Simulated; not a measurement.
# Geometry relaxation of CH5FOSn (charge +1)

System: CH5FOSn, charge +1, multiplicity 2.
Method: B3LYP/def2-SVP, UKS, core potentials def2-SVP.

The geometry comes from this level: PBE0-D4/def2-TZVP. Figures and captions count atoms from 1; the log counts them from 0 in places.

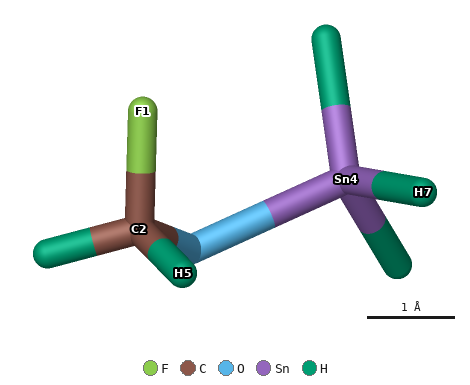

Figure 1. The structure as given in the input (stick view, seen at a tilt; atoms are numbered from 1 in the order of the input). Sticks mark near contacts. Bond lengths as drawn: C–F 1.40 Å, C–H 1.10 Å, C–O 1.35 Å, H–Sn 1.70 Å and O–Sn 1.99 Å.

## Input file
```yaml
crystal:
  periodic: [false, false, false]
  atoms:
    - {symbol: F, position_ang: [-0.596800, 1.754200, 0.031500]}
    - {symbol: C, position_ang: [-1.291500, 0.566100, 0.277800]}
    - {symbol: O, position_ang: [-0.736000, -0.463400, -0.405000]}
    - {symbol: Sn, position_ang: [1.239300, -0.701500, -0.319700]}
    - {symbol: H, position_ang: [-1.258800, 0.434000, 1.369300]}
    - {symbol: H, position_ang: [-2.319100, 0.724600, -0.066100]}
    - {symbol: H, position_ang: [1.690100, -0.390300, 1.294800]}
    - {symbol: H, position_ang: [1.407800, -2.333100, -0.765300]}
    - {symbol: H, position_ang: [1.953500, 0.363100, -1.434400]}
basis:
  gaussian:
    orbitals: def2-SVP
total_charge: 1
magnetization:
  spin_polarized: true
  initial_magnetization: 1
hamiltonian:
  xc: {name: B3LYP}
relax: {}
```

Hardware: 1 thread of Arm Neoverse V2, 24 GiB of memory available, shared host.

Launched with:
```bash
dft run job.yaml --threads 1 --pin off --max-ram 3480MiB --events-out events.jsonl --progress --plain --runs-dir runs
```

## Output
```
The last accepted step is kept in runs//last_step.txt (removed where the run ends without a failure and the disk answers)
Functional definition: B3LYP
  name "B3LYP"
  parameter a0 = 0.2
  parameter ax = 0.72
  parameter ac = 0.81
  exchange = (1 - a0 - ax)*slater_x + ax*b88_x + a0*exact_x
  correlation = (1 - ac)*vwn_rpa_c + ac*lyp_c
1086 factors; integrals over basis functions are off by at most 3.5e-4 eV
mean field evaluation 1: about -11685.3228 eV, gradient 5.8e1 eV
mean field evaluation 2: about -11508.3335 eV, gradient 1.6e2 eV
mean field evaluation 4: about -11694.5080 eV, gradient 3.7e1 eV
mean field evaluation 8: about -11700.5158 eV, gradient 8.0e-1 eV
mean field evaluation 16: about -11700.5470 eV, gradient 6.0e-3 eV
mean field evaluation 32: about -11700.4871 eV, gradient 2.7e0 eV
mean field -11700.54698392 eV, -429.9871707436 hartree, gradient 5.0e-5 eV, S^2 0.755974; 3 other end points of the search recorded, 0 dependent functions left out
the calculation of the forces begins
reference -11700.54723813 eV, -429.9871800857 hartree; 25, 24 occupied and 68, 69 virtual orbitals, 1086 factors
relax step   1: F+E_penalty+E_count = -11700.54698392 eV  Δ(F+E_penalty+E_count) = +0.000e0 eV  max|allowed force component| = 3.168e0 eV/Å  Δτ_max = 0.0000 Å  (74 SCF iters, accepted)
these checks for a lower state are left out or cut short: starts, cluster_reference, orbital_swaps, neighbouring_geometries, increment
1086 factors; integrals over basis functions are off by at most 4.0e-4 eV
mean field -11701.15436843 eV, -430.0094917127 hartree, gradient 1.2e-5 eV, S^2 0.755365; 0 other end points of the search recorded, 0 dependent functions left out
the calculation of the forces begins
reference -11701.15462502 eV, -430.0095011419 hartree; 25, 24 occupied and 68, 69 virtual orbitals, 1086 factors
relax step   2: F+E_penalty+E_count = -11701.15436843 eV  Δ(F+E_penalty+E_count) = -6.074e-1 eV  max|allowed force component| = 1.719e0 eV/Å  Δτ_max = 0.1947 Å  (44 SCF iters, accepted)
these checks for a lower state are left out or cut short: starts, cluster_reference, orbital_swaps, neighbouring_geometries, increment
1086 factors; integrals over basis functions are off by at most 4.6e-4 eV
mean field -11701.30910875 eV, -430.0151783142 hartree, gradient 5.5e-5 eV, S^2 0.754777; 0 other end points of the search recorded, 0 dependent functions left out
the calculation of the forces begins
reference -11701.30936814 eV, -430.0151878470 hartree; 25, 24 occupied and 68, 69 virtual orbitals, 1086 factors
relax step   3: F+E_penalty+E_count = -11701.30910875 eV  Δ(F+E_penalty+E_count) = -1.547e-1 eV  max|allowed force component| = 1.202e0 eV/Å  Δτ_max = 0.1832 Å  (37 SCF iters, accepted)
these checks for a lower state are left out or cut short: starts, cluster_reference, orbital_swaps, neighbouring_geometries, increment
1086 factors; integrals over basis functions are off by at most 4.6e-4 eV
mean field -11701.39424085 eV, -430.0183068615 hartree, gradient 2.2e-5 eV, S^2 0.754870; 0 other end points of the search recorded, 0 dependent functions left out
the calculation of the forces begins
reference -11701.39450159 eV, -430.0183164432 hartree; 25, 24 occupied and 68, 69 virtual orbitals, 1086 factors
relax step   4: F+E_penalty+E_count = -11701.39424085 eV  Δ(F+E_penalty+E_count) = -8.513e-2 eV  max|allowed force component| = 3.075e-1 eV/Å  Δτ_max = 0.1997 Å  (37 SCF iters, accepted)
these checks for a lower state are left out or cut short: starts, cluster_reference, orbital_swaps, neighbouring_geometries, increment
1086 factors; integrals over basis functions are off by at most 4.7e-4 eV
mean field evaluation 64: about -11701.4047 eV, gradient 2.5e-5 eV
mean field -11701.40467426 eV, -430.0186902822 hartree, gradient 2.5e-5 eV, S^2 0.754801; 0 other end points of the search recorded, 0 dependent functions left out
the calculation of the forces begins
reference -11701.40493442 eV, -430.0186998428 hartree; 25, 24 occupied and 68, 69 virtual orbitals, 1086 factors
relax step   5: F+E_penalty+E_count = -11701.40467426 eV  Δ(F+E_penalty+E_count) = -1.043e-2 eV  max|allowed force component| = 2.925e-1 eV/Å  Δτ_max = 0.1125 Å  (36 SCF iters, accepted)
these checks for a lower state are left out or cut short: starts, cluster_reference, orbital_swaps, neighbouring_geometries, increment
1086 factors; integrals over basis functions are off by at most 4.8e-4 eV
mean field -11701.40815272 eV, -430.0188181130 hartree, gradient 1.3e-5 eV, S^2 0.754841; 0 other end points of the search recorded, 0 dependent functions left out
the calculation of the forces begins
reference -11701.40841311 eV, -430.0188276824 hartree; 25, 24 occupied and 68, 69 virtual orbitals, 1086 factors
relax step   6: F+E_penalty+E_count = -11701.40815272 eV  Δ(F+E_penalty+E_count) = -3.478e-3 eV  max|allowed force component| = 7.794e-2 eV/Å  Δτ_max = 0.0451 Å  (39 SCF iters, accepted)
these checks for a lower state are left out or cut short: starts, cluster_reference, orbital_swaps, neighbouring_geometries, increment
1086 factors; integrals over basis functions are off by at most 4.8e-4 eV
mean field -11701.40923763 eV, -430.0188579827 hartree, gradient 2.5e-5 eV, S^2 0.754845; 0 other end points of the search recorded, 0 dependent functions left out
the calculation of the forces begins
reference -11701.40949764 eV, -430.0188675380 hartree; 25, 24 occupied and 68, 69 virtual orbitals, 1086 factors
relax step   7: F+E_penalty+E_count = -11701.40923763 eV  Δ(F+E_penalty+E_count) = -1.085e-3 eV  max|allowed force component| = 1.740e-2 eV/Å  Δτ_max = 0.0207 Å  (36 SCF iters, accepted)
these checks for a lower state are left out or cut short: starts, cluster_reference, orbital_swaps, neighbouring_geometries, increment
1086 factors; integrals over basis functions are off by at most 4.8e-4 eV
mean field -11701.40933458 eV, -430.0188615457 hartree, gradient 1.1e-5 eV, S^2 0.754844; 0 other end points of the search recorded, 0 dependent functions left out
the calculation of the forces begins
reference -11701.40959441 eV, -430.0188710942 hartree; 25, 24 occupied and 68, 69 virtual orbitals, 1086 factors
relax step   8: F+E_penalty+E_count = -11701.40933458 eV  Δ(F+E_penalty+E_count) = -9.695e-5 eV  max|allowed force component| = 4.184e-3 eV/Å  Δτ_max = 0.0130 Å  (31 SCF iters, accepted)
these checks for a lower state are left out or cut short: starts, cluster_reference, orbital_swaps, neighbouring_geometries, increment
1086 factors; integrals over basis functions are off by at most 4.8e-4 eV
mean field -11701.40936983 eV, -430.0188628410 hartree, gradient 2.2e-5 eV, S^2 0.754847; 0 other end points of the search recorded, 0 dependent functions left out
the calculation of the forces begins
reference -11701.40962951 eV, -430.0188723843 hartree; 25, 24 occupied and 68, 69 virtual orbitals, 1086 factors
relax step   9: F+E_penalty+E_count = -11701.40936983 eV  Δ(F+E_penalty+E_count) = -3.525e-5 eV  max|allowed force component| = 5.687e-3 eV/Å  Δτ_max = 0.0149 Å  (37 SCF iters, accepted)
1086 factors; integrals over basis functions are off by at most 4.8e-4 eV
mean field evaluation 96: about -11437.8455 eV, gradient 1.7e2 eV
```

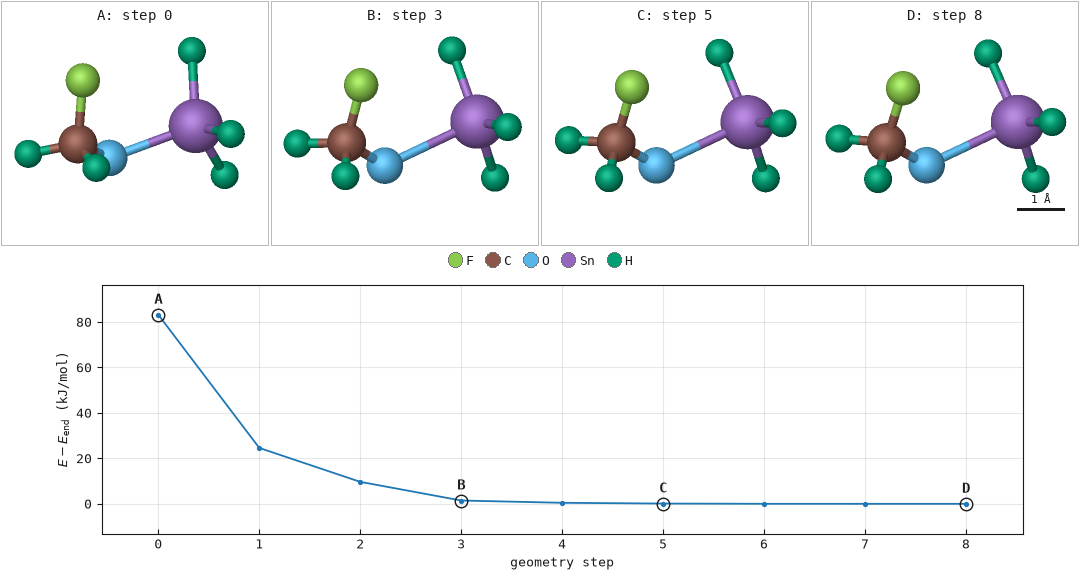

Figure 2. Frames of the relaxation (ball-and-stick view, seen at a tilt) above the curves, on which the letters mark them (the first geometry is step 0 here and step 1 in the log).

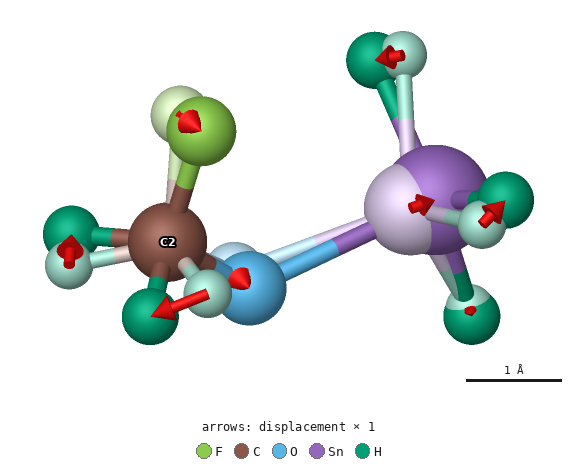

Figure 3. Start (faint) and end (solid) with the displacements as red arrows, at true length (ball-and-stick view, seen at a tilt). The two geometries are laid on each other by the best rigid fit. H5 moves most after the best rigid fit: 0.65 Å. Largest moves by element: H 0.65 Å, F 0.43 Å, O 0.39 Å, Sn 0.29 Å, C 0.07 Å. Among the contacts that change: O3–Sn4 1.991 → 2.260 Å, F1–C2 1.398 → 1.341 Å, C2–O3 1.354 → 1.322 Å, C2–H5 1.100 → 1.131 Å. Among the angles that change: O3–Sn4–H9 108.3° → 97.1°, O3–Sn4–H7 106.3° → 96.9°, C2–O3–Sn4 118.4° → 127.0°. The energy falls by 83.2 kJ/mol in 8 geometry steps. The largest force component goes from 3.2 to 0.0057 eV/Å. (Atoms are counted from 1 in the order of the input.)

```
mean field -11701.40936983 eV, -430.0188628410 hartree, gradient 2.2e-5 eV, S^2 0.754847; 1 other end points of the search recorded, 0 dependent functions left out
the calculation of the forces begins
reference -11701.40962951 eV, -430.0188723843 hartree; 25, 24 occupied and 68, 69 virtual orbitals, 1086 factors
Total energy: -11701.40962951 eV, -430.0188723843 hartree
Atom 0 at    -0.504343     1.695045     0.452020 Å, force    -0.002108    -0.004036    -0.001031 eV/Å
Atom 1 at    -1.308255     0.630683     0.317099 Å, force    -0.005687     0.000466     0.002920 eV/Å
Atom 2 at    -0.696186    -0.492293    -0.017663 Å, force     0.000069     0.000786    -0.001641 eV/Å
Atom 3 at     1.516131    -0.778293    -0.377484 Å, force    -0.001365     0.001527     0.001948 eV/Å
Atom 4 at    -1.896413     0.449832     1.266326 Å, force     0.002454     0.001491    -0.003925 eV/Å
Atom 5 at    -2.121210     0.835779    -0.442401 Å, force     0.003106     0.001265     0.003638 eV/Å
Atom 6 at     2.037707    -0.325812     1.177337 Å, force     0.000821    -0.000081    -0.001017 eV/Å
Atom 7 at     1.385147    -2.423916    -0.763434 Å, force     0.001055    -0.000714     0.000003 eV/Å
Atom 8 at     1.675922     0.362674    -1.628901 Å, force     0.001654    -0.000706    -0.000895 eV/Å
Dipole moment:    -0.472591     0.003038     0.062702 e Å
```

## Trajectory as extended XYZ (Å, eV, eV/Å), 9 frames, from step=1 to step=9
```
9
Properties=species:S:1:pos:R:3:forces:R:3 step=1 energy=-11700.54698
F    -0.5968    1.7542    0.0315   -0.3869  -1.2089   0.4729
C    -1.2915    0.5661    0.2778    0.8844   1.9081  -1.8748
O    -0.7360   -0.4634   -0.4050   -2.1345   0.3855   1.3468
Sn    1.2393   -0.7015   -0.3197    3.1681  -1.0084  -0.6055
H    -1.2588    0.4340    1.3693   -0.2674  -0.5839   0.6567
H    -2.3191    0.7246   -0.0661   -0.7318  -0.0503  -0.0052
H     1.6901   -0.3903    1.2948   -0.2866   0.3253   0.2226
H     1.4078   -2.3331   -0.7653   -0.2346  -0.0325  -0.0897
H     1.9535    0.3631   -1.4344   -0.0106   0.2652  -0.1238
9
Properties=species:S:1:pos:R:3:forces:R:3 step=2 energy=-11701.15437
F    -0.5213    1.7147    0.1260   -0.7706  -0.9069   0.1688
C    -1.3083    0.5893    0.2941    1.7191   0.6404  -0.6367
O    -0.6963   -0.5130   -0.2266   -1.5257   0.8393   0.8642
Sn    1.4068   -0.7750   -0.3864    1.1012   0.1688  -0.0218
H    -1.4363    0.4497    1.4056   -0.2267  -0.2918  -0.1400
H    -2.3119    0.7518   -0.1606   -0.0911  -0.1264  -0.0650
H     1.6209   -0.2557    1.2767   -0.0460  -0.2683  -0.4475
H     1.3622   -2.4193   -0.8400    0.0145   0.1648   0.1152
H     1.9728    0.4112   -1.5059   -0.1747  -0.2198   0.1628
9
Properties=species:S:1:pos:R:3:forces:R:3 step=3 energy=-11701.30911
F    -0.5185    1.7206    0.2074   -0.6149  -0.5477   0.0031
C    -1.3284    0.6270    0.3079    1.2019  -0.1516   0.1186
O    -0.6967   -0.5121   -0.0865   -0.9424   0.8494   0.2322
Sn    1.4928   -0.7775   -0.4236    0.1751   0.1880   0.2334
H    -1.6171    0.4797    1.4059   -0.0148  -0.0197  -0.5088
H    -2.2903    0.7734   -0.2605    0.2165  -0.1277   0.0528
H     1.7008   -0.3386    1.2285    0.1201  -0.0934  -0.1810
H     1.4136   -2.4256   -0.8176   -0.0107   0.0324  -0.0347
H     1.9322    0.4067   -1.5787   -0.1309  -0.1297   0.0844
9
Properties=species:S:1:pos:R:3:forces:R:3 step=4 energy=-11701.39424
F    -0.5002    1.6894    0.2777    0.1088   0.1936   0.0730
C    -1.3072    0.6210    0.3037   -0.1652   0.1549  -0.0462
O    -0.7313   -0.5051   -0.0601    0.2251  -0.3075  -0.0201
Sn    1.5102   -0.7686   -0.3801   -0.0898  -0.0202  -0.0430
H    -1.7362    0.4740    1.3427   -0.0780   0.0134  -0.0690
H    -2.2141    0.8002   -0.3471   -0.0182  -0.0365   0.0811
H     1.8997   -0.3561    1.2239    0.0276  -0.0030   0.0170
H     1.3904   -2.4105   -0.7985    0.0122   0.0503  -0.0064
H     1.7774    0.4095   -1.5792   -0.0223  -0.0451   0.0136
9
Properties=species:S:1:pos:R:3:forces:R:3 step=5 energy=-11701.40467
F    -0.5195    1.7215    0.3775    0.0084  -0.2054  -0.0550
C    -1.3025    0.6329    0.3082    0.0390  -0.0797   0.0099
O    -0.6948   -0.4995   -0.0220    0.0024   0.2925   0.0490
Sn    1.5184   -0.7803   -0.3794   -0.0278  -0.0059   0.0115
H    -1.8349    0.4681    1.2890   -0.0315  -0.0222   0.1027
H    -2.1630    0.8008   -0.3993   -0.0340   0.0255  -0.1033
H     1.9873   -0.3537    1.2004    0.0235  -0.0054  -0.0079
H     1.3824   -2.4204   -0.7886    0.0165   0.0101  -0.0043
H     1.7151    0.3843   -1.6030    0.0035  -0.0095  -0.0025
9
Properties=species:S:1:pos:R:3:forces:R:3 step=6 energy=-11701.40815
F    -0.5143    1.7067    0.4060   -0.0410  -0.0463   0.0017
C    -1.3147    0.6330    0.3145    0.0729   0.0672   0.0054
O    -0.7011   -0.4916   -0.0109    0.0077  -0.0302  -0.0069
Sn    1.5081   -0.7797   -0.3758    0.0779   0.0037  -0.0076
H    -1.8722    0.4673    1.2844   -0.0174   0.0008   0.0051
H    -2.1482    0.8174   -0.4261   -0.0133  -0.0002  -0.0067
H     2.0299   -0.3505    1.1860   -0.0228   0.0048   0.0081
H     1.3964   -2.4211   -0.7835   -0.0347  -0.0069   0.0028
H     1.7047    0.3721   -1.6116   -0.0293   0.0070  -0.0018
9
Properties=species:S:1:pos:R:3:forces:R:3 step=7 energy=-11701.40924
F    -0.5092    1.7006    0.4251   -0.0005  -0.0076   0.0008
C    -1.3102    0.6311    0.3154    0.0134  -0.0046  -0.0012
O    -0.6974   -0.4941   -0.0122    0.0017   0.0174   0.0041
Sn    1.5161   -0.7775   -0.3763    0.0024  -0.0093  -0.0037
H    -1.8835    0.4606    1.2753   -0.0025  -0.0037   0.0030
H    -2.1346    0.8230   -0.4343   -0.0028  -0.0006  -0.0070
H     2.0338   -0.3399    1.1844   -0.0041   0.0020  -0.0022
H     1.3843   -2.4206   -0.7750   -0.0018   0.0059   0.0032
H     1.6892    0.3705   -1.6195   -0.0059   0.0005   0.0031
9
Properties=species:S:1:pos:R:3:forces:R:3 step=8 energy=-11701.40934
F    -0.5068    1.6984    0.4377   -0.0012  -0.0031   0.0006
C    -1.3090    0.6310    0.3162    0.0042   0.0038   0.0018
O    -0.6963   -0.4927   -0.0150    0.0023  -0.0025  -0.0016
Sn    1.5161   -0.7784   -0.3771   -0.0006   0.0015   0.0007
H    -1.8888    0.4552    1.2713   -0.0023  -0.0002  -0.0004
H    -2.1281    0.8290   -0.4381   -0.0014   0.0007  -0.0007
H     2.0340   -0.3333    1.1811    0.0007   0.0012  -0.0002
H     1.3855   -2.4225   -0.7694   -0.0010  -0.0010   0.0000
H     1.6820    0.3670   -1.6237   -0.0005  -0.0004  -0.0002
9
Properties=species:S:1:pos:R:3:forces:R:3 step=9 energy=-11701.40937
F    -0.5043    1.6950    0.4520   -0.0021  -0.0040  -0.0010
C    -1.3083    0.6307    0.3171   -0.0057   0.0005   0.0029
O    -0.6962   -0.4923   -0.0177    0.0001   0.0008  -0.0016
Sn    1.5161   -0.7783   -0.3775   -0.0014   0.0015   0.0019
H    -1.8964    0.4498    1.2663    0.0025   0.0015  -0.0039
H    -2.1212    0.8358   -0.4424    0.0031   0.0013   0.0036
H     2.0377   -0.3258    1.1773    0.0008  -0.0001  -0.0010
H     1.3851   -2.4239   -0.7634    0.0011  -0.0007   0.0000
H     1.6759    0.3627   -1.6289    0.0017  -0.0007  -0.0009
```

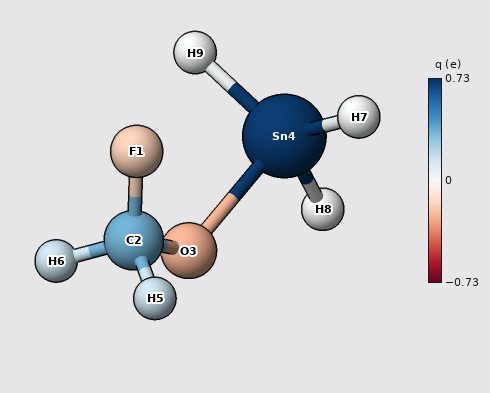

Figure 4. Mulliken charges, as the colour of each atom (ball-and-stick view, seen at a tilt; atoms are numbered from 1 in the order of the input). By element: F −0.17, C +0.35, O −0.25, Sn +0.70 and H +0.02 to +0.16 e.

## Results in brief

```json
{"quantity": "outcome", "value": "converged"}
{"quantity": "total energy", "value": "−430.018872 hartree"}
{"quantity": "basis functions", "value": "93"}
{"quantity": "largest force", "value": "0.006 eV/Å"}
{"quantity": "⟨S²⟩", "value": "0.755"}
{"quantity": "SCF solution under orbital rotations", "value": "stable"}
{"quantity": "wall time", "value": "73 s"}
{"quantity": "peak memory", "value": "0.28 GiB"}
```
